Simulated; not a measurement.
# SnCl2 monolayer (1T): phonons and vibrational spectra, part 2 of 2

The cell of SnCl2 monolayer (1T) is at rest. What are its phonons? After the zone centre comes a 3×3×1 q mesh on a 9×9×1 k mesh.

DFT LDA, scalar-relativistic, plane waves, PAW.

So far. Step 2 (Modes at Γ): Before it was imposed, the acoustic sum rule was missed by 5.5e-5 eV/Å² and the charge sum rule by 0.0010 e. Small misses are needed for a sound result but don't prove that mesh and cutoff are converged. The lowest optical mode is real, 70.9 cm⁻¹.

### 3. Response at finite wavevector

Stability and thermal properties need the whole zone. Linear response on a 3×3×1 q mesh gives force constants as far as a supercell of that size would, and the tensors from the zone-centre run are typed in so that the long-range dipole term is interpolated apart.

File input.yaml:

```yaml
crystal:
  lattice:
    - [4.1358248817, 0.0, 0.0]
    - [-2.0679124409, 3.5817294132, 0.0]
    - [0.0, 0.0, 29.2]
  atoms:
    - { symbol: Sn, position: [0.0, 0.0, 0.3424657534] }
    - { symbol: Cl, position: [0.3333333333, 0.6666666667, 0.3934246581] }
    - { symbol: Cl, position: [0.6666666667, 0.3333333333, 0.2915068488] }
  periodic: [true, true, false]
kpoints:
  mp_grid: { grid: [9, 9, 1] }
hamiltonian:
  xc: lda
scf:
  occupations: { method: fixed }
output:
  eigenvalues: true
phonons:
  method: dfpt
  qmesh: [3, 3, 1]
  temperatures: { t_max: 1000, t_step: 50 }
  qpath:
    path:
      - [0.0, 0.0, 0.0]
      - [0.5, 0.0, 0.0]
      - [0.33333333, 0.33333333, 0.0]
      - [0.0, 0.0, 0.0]
    npoints: 10
  isolated: true
  non_analytic_term:
    high_frequency_dielectric_tensor: [[1.7995, 0.0, 0.0], [0.0, 1.7995, 0.0], [0.0, 0.0, 1.1424]]
    born_effective_charges:
      - { species: Sn, tensor: [[4.2069, 0.0, 0.0], [0.0, 4.2069, 0.0], [0.0, 0.0, 0.485]] }
      - { species: Cl, tensor: [[-2.1035, 0.0, 0.0], [0.0, -2.1035, 0.0], [0.0, 0.0, -0.2425]] }
      - { species: Cl, tensor: [[-2.1035, 0.0, 0.0], [0.0, -2.1035, 0.0], [0.0, 0.0, -0.2425]] }
    source: "zone-centre run at this cell"
```

Started as:

```sh
$ dft run input.yaml --threads 8 --pin off --max-ram 14336MiB --backend cpu --events-out ev --progress --plain --runs-dir out
```

Numbers of over 12 decimals in the logs are rounded to 6 here.

Log:

```text
Warning: phonons: the dynamical matrix that this run interpolates holds no multipole term above the dipole-dipole one, and a site of this crystal is no centre of inversion, so its interpolated transverse optical and acoustic branches and sound speeds can stay off near Gamma, and the density of states and the thermodynamics with them. What a run solves at a wave vector of phonons.qpoints, Gamma apart, where the deck admits one, is free of this, and under fd what a larger phonons.supercell samples
[...]
Crystal: 3 atoms, lattice volume = 432.551 Å³
Basis set: ecut = 420 eV, 8305 PW (Γ), exchange–correlation on 60×60×400 points (8 copies of the dense FFT grid, shifted against one another)
Bands: 18, of which v1, the nominal top of the filled ones, is band 14 counted from 1 (13 counted from 0)
Symmetry: 12 space group operations
k-points: 12 of 81 (irreducible under 6 space group operations, time reversal used)
[...]
SCF iter   1: F=—  HF=-7970.286213 eV  |F-HF|=—  |Δ(HF+E_count)|=         —  Δρ=2.82e-3  dr2=4.49e-2  ethr=1.77e-3  ⟨swp⟩=6.2  Hψ=1224  notcnv=0  defer=19
[...]
SCF iter   9: F=-7970.270892 eV  HF=-7970.270892 eV  |F-HF|=2.46e-11  |Δ(HF+E_count)|=   1.25e-9  Δρ=4.61e-8  dr2=8.13e-12  ethr=1.00e-12  ⟨swp⟩=21.4  Hψ=2454  notcnv=0
SCF 1 converged in 9 iterations: F = -7970.270892 eV  dr2 = 8.13e-12
[...]
NSCF: frozen V_eff on 12 k-points
[...]
DFPT response loops at q = (0, 0, 0) (fractional): preconditioner auto → none (the input reference at scf.mixing.eps_inf says where Resta's filter doesn't serve); β = 0.50; Broyden in place of MSR1
[...]
SCF converged after 9 iterations
Free energy (F): -7970.270892 eV
[...]
Internal energy: -7970.270892 eV  (E = F + TS)
E sigma→0 (E₀):  -7970.270892 eV
Fermi energy:    -6.711076 eV
[...]
--- Band table (eV; the first three rows and the last of 12) ---
  k-point 0: bands = [... 10 lower, -8.9254, -8.9254, -8.7814, -7.5433, -4.6120, -2.7187, -2.7187, -0.5107]
  k-point 1: bands = [... 10 lower, -9.0545, -8.8418, -8.7682, -7.3000, -4.2793, -2.9040, -2.5935, -0.2998]
  k-point 2: bands = [... 10 lower, -9.3357, -8.8097, -8.7584, -7.0273, -3.7965, -2.8148, -2.3136, -0.0204]
  k-point 11: bands = [... 10 lower, -10.0588, -8.8324, -8.8324, -6.7111, -2.3762, -2.3762, -2.0061, 0.9957]
--- Phonons (Γ-DFPT): 6 representative perturbations + reference (Σ response iterations 28) ---
  ASR residual: 1.514e-4 → 0.000e0 eV/Å²; symmetrization residual: 2.827e-5 eV/Å²
[...]
ASR residual per site (eV/Å²): 6.53e-5 1.51e-4 1.40e-4
  Γ frequencies (cm⁻¹): 0.00 0.00 0.00 70.86 70.86 152.99 152.99 176.92 211.89
--- Phonons (arbitrary-q DFPT): 3 irreducible q on the 3×3×1 mesh ---
  q = [0.0000, 0.0000, 0.0000] (star 1, of the zone-centre solve; hermiticity 7.72e-6, symmetrization 7.39e-11, taken by the last average 1.48e-6): -0.00 0.00 0.00 70.86 70.86 152.99 152.99 176.92 211.89
  q = [0.0000, 0.3333, 0.0000] (star 6, 9 solved perturbations on 45 of 81 k-point pairs; hermiticity 4.08e-6, symmetrization 1.17e-9, taken by the last average 1.30e-6): -37.25 32.68 47.48 67.30 80.04 143.00 164.80 177.81 203.33
  q = [0.3333, 0.3333, 0.0000] (star 2, 6 solved perturbations in 192 linear systems a pass and spin channel, the states on 45 of 81 k-point pairs; hermiticity 6.07e-6, symmetrization 1.81e-6, taken by the last average 1.94e-6): -74.30 58.85 72.27 72.27 108.55 108.55 163.29 163.29 189.24
  sum rule: each row above includes the acoustic sum rule's correction from the zone centre's row sums; it moved no ω² by more than (1.08 cm⁻¹)²
  mesh force constants: q→R imaginary residual 1.66e-16; ASR residual 1.514e-4 → 0.000e0 eV/Å²; symmetrization residual 3.553e-15 eV/Å²
  interpolated dispersion: 31 rows × 9 modes
  density of states and harmonic sums: on the 18×18×1 q-mesh, interpolated from the force constants of a 3×3×1 supercell (with the dipole–dipole term of supplied tensors)
  largest difference from the sums on the solved wave vectors: F 1.25e-1 eV, S 1.63e-4 and C_V 3.69e-5 eV/K
  zero-point energy: 0.058295 eV/cell   skipped modes (ω ≤ 0): 31, of them read as no rigid motion or as one in doubt: 28 (7.840e-1 modes/cell left out, lowest -85.65 cm⁻¹)   left out of the sums: 8.81e-2 of the cell's modes: C_V's classical limit lies that fraction below 3 k_B per atom; for a crystal, a wire or a layer, F and S can be off by more, and a phonons.interpolated_qmesh denser along its periods is the remedy for the sampling
```

Wall time 52 s (8 threads of Intel Xeon 6975P-C (Granite Rapids), shared host); peak memory 1.7 GiB.

This step gave:

```
sum-rule residual before enforcement                    : 1.51e-4 eV/Å²
lowest frequency on the path                            : -85.65 cm⁻¹
highest frequency on the path or at a solved wavevector : 211.9 cm⁻¹
lowest mode on the q mesh (acoustic modes at Γ apart)   : -74.3 cm⁻¹
```

Frequencies (cm⁻¹) solved at each irreducible wavevector; negative means imaginary. Frequencies by wavevector, by row:

| q in reciprocal lattice units | star | mode 1 | mode 2 | mode 3 | mode 4 | mode 5 | mode 6 | mode 7 | mode 8 | mode 9 |
| --- | --- | --- | --- | --- | --- | --- | --- | --- | --- | --- |
| 0 0 0 | 1 | 0 | 0 | 0 | 70.9 | 70.9 | 153 | 153 | 176.9 | 211.9 |
| 0 0.3333 0 | 6 | -37.2 | 32.7 | 47.5 | 67.3 | 80 | 143 | 164.8 | 177.8 | 203.3 |
| 0.3333 0.3333 0 | 2 | -74.3 | 58.9 | 72.3 | 72.3 | 108.5 | 108.5 | 163.3 | 163.3 | 189.2 |

Interpolated from a 3×3×1 q mesh, with the LO-TO term (at Γ the limit along the path; where Γ stands inside the path, tables give the limit on arrival). The phonon branches at the labelled points (cm⁻¹):

| point | branch 1 | branch 2 | branch 3 | branch 4 | branch 5 | branch 6 | branch 7 | branch 8 | branch 9 |
| --- | --- | --- | --- | --- | --- | --- | --- | --- | --- |
| Γ | 0 | 0 | 0 | 71 | 71 | 153 | 153 | 177 | 212 |
| M | -86 | -44 | 52 | 55 | 92 | 143 | 152 | 190 | 203 |
| K | -74 | 59 | 72 | 72 | 108 | 108 | 163 | 163 | 189 |
| Γ | 0 | 0 | 0 | 71 | 71 | 153 | 153 | 177 | 212 |

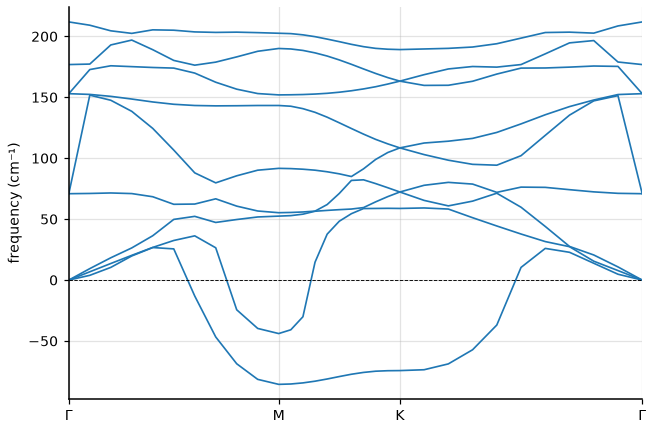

Phonon branches along the path.

The phonon density of states has structure finer than the step of the table below, so its rows give means over 20 cm⁻¹, whole bins alone (the curve runs from -87.5 to 212 cm⁻¹). Peaks (cm⁻¹: height): 57.5: 0.0947, 72.5: 0.0674, 87.5: 0.0577, 142.5: 0.0600, 157.5: 0.0523, 177.5: 0.0996, 202.5: 0.0995.

Tetrahedra on a 18×18×1 mesh, mean over bins of 5 cm-1. Interpolated from a 3×3×1 q mesh. The phonon density of states by wavenumber; means over each step:

| wavenumber (cm⁻¹) | phonon density of states (1/cm⁻¹/cell) |
| --- | --- |
| -60 | 0.0104 |
| -40 | 0.00701 |
| -20 | 0.00515 |
| 0 | 0.00792 |
| 20 | 0.0272 |
| 40 | 0.0328 |
| 60 | 0.0675 |
| 80 | 0.0477 |
| 100 | 0.0187 |
| 120 | 0.0207 |
| 140 | 0.0384 |
| 160 | 0.0382 |
| 180 | 0.0602 |
| 200 | 0.0525 |

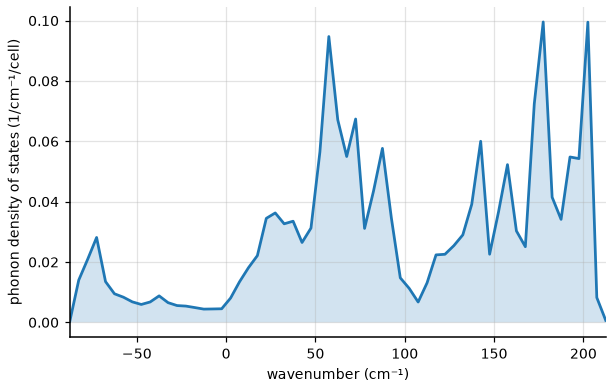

Phonon density of states, plotted against wavenumber.

The partial phonon density of states has structure finer than the step of the table below, so its rows give means over 20 cm⁻¹, whole bins alone (the curve runs from -89.9 to 228 cm⁻¹). Peaks (cm⁻¹: height): Cl -73.9: 0.0313, 72.2: 0.0321, 130.2: 0.0360, 140.2: 0.0612, 154.2: 0.0520, 176.2: 0.0944, 196.2: 0.0449; Sn 20.1: 0.0262, 48.1: 0.0434, 60.1: 0.0713, 82.2: 0.0264, 176.2: 0.0180.

Phonopy on the run's constants, 15x15x1 mesh, Gaussian sigma 2.3 cm-1. Interpolated from a 3×3×1 q mesh. The partial phonon density of states by wavenumber; means over each step; values in 1/cm⁻¹/cell:

| wavenumber (cm⁻¹) | Cl | Sn |
| --- | --- | --- |
| -60 | 0.0103 | 0.00143 |
| -40 | 0.00670 | 0.00182 |
| -20 | 0.00642 | 0.00263 |
| 0 | 0.00199 | 0.00336 |
| 20 | 0.0100 | 0.0144 |
| 40 | 0.0187 | 0.0225 |
| 60 | 0.0177 | 0.0396 |
| 80 | 0.0252 | 0.0218 |
| 100 | 0.0144 | 0.00900 |
| 120 | 0.0191 | 0.00402 |
| 140 | 0.0358 | 0.00174 |
| 160 | 0.0379 | 0.00444 |
| 180 | 0.0473 | 0.0131 |
| 200 | 0.0331 | 0.00881 |

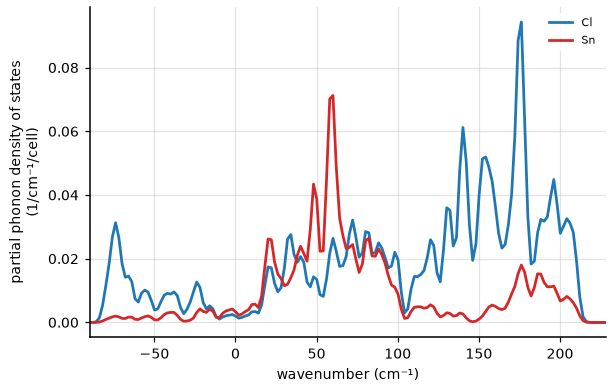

Partial phonon density of states against wavenumber.

Symmetry leaves 3 wavevectors to solve. The lowest mode among them, the acoustic zeros apart, lies at q = (0.333, 0.333, 0) and is imaginary, 74.3i cm⁻¹, so the energy falls along it. Between them the interpolated path dips to 86i cm⁻¹.

### 4. Isotope substitution, element Cl, natural mass 35.45 amu

An isotope changes the mass and not the force constants, so no new electronic calculation is needed; the shifts show which modes move this element.

The same force constants with the mass of Cl changed from 35.450 to 36.966 u (phonopy, no LO-TO term). Both lists are sorted by frequency; levels can cross, so a row need not hold one and the same mode. Modes under 3 cm⁻¹ are left out. Isotope shifts, by row:

| q | rank | natural mass (cm⁻¹) | changed mass (cm⁻¹) |
| --- | --- | --- | --- |
| 0 0 0 | 4 | 70.86 | 69.95 |
| 0 0 0 | 5 | 70.86 | 69.95 |
| 0 0 0 | 6 | 153 | 149.8 |
| 0 0 0 | 7 | 153 | 149.8 |
| 0 0 0 | 8 | 176.9 | 173.2 |
| 0 0 0 | 9 | 211.9 | 209.2 |
| 0 0.3333 0 | 1 | -37.25 | -36.72 |
| 0 0.3333 0 | 2 | 32.68 | 32.01 |
| 0 0.3333 0 | 3 | 47.48 | 47.46 |
| 0 0.3333 0 | 4 | 67.3 | 66.48 |
| 0 0.3333 0 | 5 | 80.05 | 79.48 |
| 0 0.3333 0 | 6 | 143 | 140.1 |
| 0 0.3333 0 | 7 | 164.8 | 161.8 |
| 0 0.3333 0 | 8 | 177.8 | 174.7 |
| 0 0.3333 0 | 9 | 203.3 | 200.4 |
| 0.3333 0.3333 0 | 1 | -74.3 | -72.8 |
| 0.3333 0.3333 0 | 2 | 58.85 | 58.82 |
| 0.3333 0.3333 0 | 3 | 72.27 | 71.35 |
| 0.3333 0.3333 0 | 4 | 72.27 | 71.35 |
| 0.3333 0.3333 0 | 5 | 108.5 | 107.1 |
| 0.3333 0.3333 0 | 6 | 108.5 | 107.1 |
| 0.3333 0.3333 0 | 7 | 163.3 | 160.8 |
| 0.3333 0.3333 0 | 8 | 163.3 | 160.8 |
| 0.3333 0.3333 0 | 9 | 189.2 | 185.3 |

A mode of this element alone would shift by -2.07 %. The highest zone-centre frequency without the field goes from 211.9 to 209.2 cm⁻¹ (-1.3 %). The product of the frequency ratios over all optical modes at Γ is 0.903; the product rule, (m/m′)^(3k/2) (M′/M)^(3/2) with k = 2 such atoms and M the mass of the cell, gives 0.903.

### 5. Isotope substitution, element Sn, natural mass 118.71 amu

The same for Sn, from 118.71 to 123.91 u.

The same force constants with the mass of Sn changed from 118.710 to 123.905 u (phonopy, no LO-TO term). Both lists are sorted by frequency; levels can cross, so a row need not hold one and the same mode. Modes under 3 cm⁻¹ are left out. Isotope shifts, by row:

| q | rank | natural mass (cm⁻¹) | changed mass (cm⁻¹) |
| --- | --- | --- | --- |
| 0 0 0 | 4 | 70.86 | 70.31 |
| 0 0 0 | 5 | 70.86 | 70.31 |
| 0 0 0 | 6 | 153 | 153 |
| 0 0 0 | 7 | 153 | 153 |
| 0 0 0 | 8 | 176.9 | 176.9 |
| 0 0 0 | 9 | 211.9 | 210.2 |
| 0 0.3333 0 | 1 | -37.25 | -36.99 |
| 0 0.3333 0 | 2 | 32.68 | 32.67 |
| 0 0.3333 0 | 3 | 47.48 | 46.5 |
| 0 0.3333 0 | 4 | 67.3 | 66.68 |
| 0 0.3333 0 | 5 | 80.05 | 78.91 |
| 0 0.3333 0 | 6 | 143 | 143 |
| 0 0.3333 0 | 7 | 164.8 | 164.4 |
| 0 0.3333 0 | 8 | 177.8 | 177.2 |
| 0 0.3333 0 | 9 | 203.3 | 202.1 |
| 0.3333 0.3333 0 | 1 | -74.3 | -74.26 |
| 0.3333 0.3333 0 | 2 | 58.85 | 57.63 |
| 0.3333 0.3333 0 | 3 | 72.27 | 71.64 |
| 0.3333 0.3333 0 | 4 | 72.27 | 71.64 |
| 0.3333 0.3333 0 | 5 | 108.5 | 107.7 |
| 0.3333 0.3333 0 | 6 | 108.5 | 107.7 |
| 0.3333 0.3333 0 | 7 | 163.3 | 162.5 |
| 0.3333 0.3333 0 | 8 | 163.3 | 162.5 |
| 0.3333 0.3333 0 | 9 | 189.2 | 189.2 |

A mode of this element alone would shift by -2.12 %. The highest zone-centre frequency without the field goes from 211.9 to 210.2 cm⁻¹ (-0.8 %). The product of the frequency ratios over all optical modes at Γ is 0.977; the product rule, (m/m′)^(3k/2) (M′/M)^(3/2) with k = 1 such atoms and M the mass of the cell, gives 0.977.

### 6. Results

| Item | Value |
| --- | --- |
| space group (within 0.01 Å) | P-3m1 |
| area per atom | 4.94 Å² |
| gap on the k-mesh | 2.10 eV |
| highest optical mode at the zone centre (no LO-TO term) | 212 cm⁻¹ |
| lowest optical zone-centre mode | 70.9 cm⁻¹ |
| largest Born charge (third of the trace) | 2.97 e |
| lowest mode on the q mesh (acoustic modes at Γ apart) | -74.3 cm⁻¹ |
| highest frequency on the path or at a solved wavevector | 212 cm⁻¹ |
| imaginary modes on the 3×3×1 q mesh | yes |

**Reading.** Modes are clearly imaginary (beyond 10i cm⁻¹) at 2 of the 3 irreducible wavevectors, most at q = (0.333, 0.333, 0) (74.3i cm⁻¹), so this structure is not a minimum of the energy. Without the field, the optical modes at Γ span 71 to 212 cm⁻¹. The strongest infrared line is at 71 cm⁻¹. Averaged over orientations, the strongest Raman line at 532 nm and 300 K is at 153 cm⁻¹. The tensors are the static, non-resonant ones, while 532 nm light (2.33 eV) lies above the computed gap. In a sheet or slab the interpolated bending branch near Γ is rough, since the rotational sum rule isn't imposed. Dielectric tensors refer to the cell with its vacuum. Spin-orbit coupling is left out, which can matter for the heavy elements here. The starting cell was built on a prototype and not taken from a measurement. These are harmonic frequencies at zero temperature: anharmonic shifts, linewidths and thermal expansion are left out.

[Logs are printed without paths, hosts, clocks, repeated set-up lines and the standing remarks that a program may print on its own settings, such as how far it seeks lower states.]

[Hosts, paths, dates, database ids (printed as entryN), source tags and the programs' standing remarks are cut or masked in the printed files.]
